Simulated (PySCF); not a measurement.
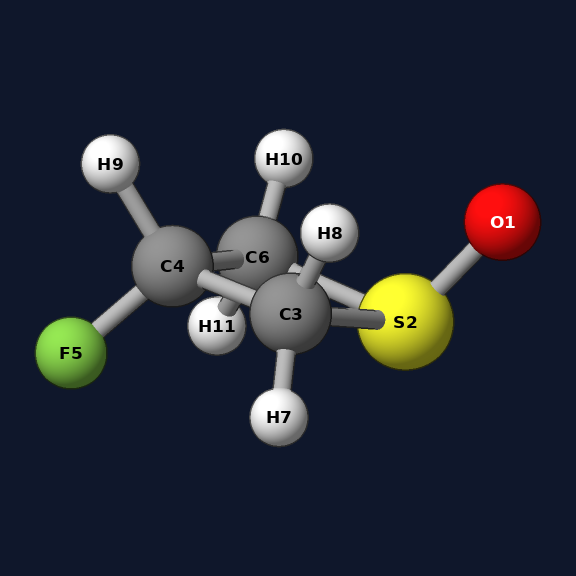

The questions are on isotropic NMR shieldings of the C atoms. Geometry: a frame of a GFN2-xTB molecular-dynamics simulation, not a minimum. Properties computed with GIAO PBE0/pcSseg-1 NMR shielding, non-relativistic, gas phase (PySCF 2.14.0).

Give the isotropic NMR shieldings of the C atoms atom by atom.

| atom | σ (ppm) |
| --- | --- |
| C3 | 94.7 |
| C4 | 89.3 |
| C6 | 124.0 |

Cost: the PBE0/pcSseg-1 NMR shielding run behind this (11 atoms in its input) took 28 s on one thread (processor not recorded).
